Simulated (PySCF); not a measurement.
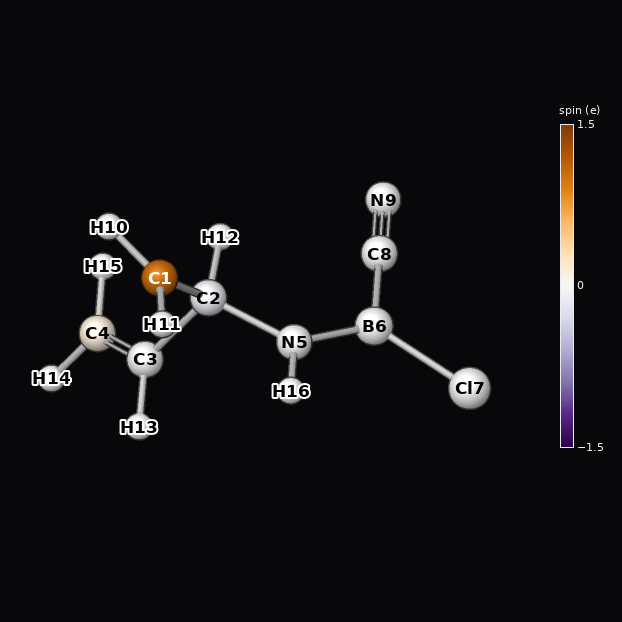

Atoms are coloured by their Mulliken spin populations. State: neutral, doublet. The geometry was computed by an optimisation with GFN2-xTB. No frequency run is at hand to confirm it as a minimum. Method: UKS B3LYP, pcH-1 on B C Cl H N, non-relativistic (PySCF 2.14.0).

Which atom carries the largest spin population?

C1 (1.05 e).

Which atom has the lowest spin population?

C2 (−0.07 e); a negative value comes from spin polarisation.

Give the Mulliken spin populations atom by atom.

```json
{"atom": "C1", "value (e)": "1.05"}
{"atom": "C2", "value (e)": "−0.07"}
{"atom": "C3", "value (e)": "−0.02"}
{"atom": "C4", "value (e)": "0.12"}
{"atom": "N5", "value (e)": "0.01"}
{"atom": "B6", "value (e)": "0.00"}
{"atom": "Cl7", "value (e)": "0.00"}
{"atom": "C8", "value (e)": "0.00"}
{"atom": "N9", "value (e)": "0.00"}
{"atom": "H10", "value (e)": "−0.04"}
{"atom": "H11", "value (e)": "−0.04"}
{"atom": "H12", "value (e)": "0.01"}
{"atom": "H13", "value (e)": "0.00"}
{"atom": "H14", "value (e)": "0.00"}
{"atom": "H15", "value (e)": "0.00"}
{"atom": "H16", "value (e)": "0.00"}
```

Mulliken values depend strongly on the basis set. The geometry is semi-empirical. Around B such bond lengths and angles can be off by a tenth of an ångström or more and by several degrees, and values that hang on the shape move with them.

The PySCF run behind this (16 atoms in its input) took 97 s of wall time on one thread of Arm Neoverse V2, with a peak memory of 1 GiB. The host was shared, so the time is rough.
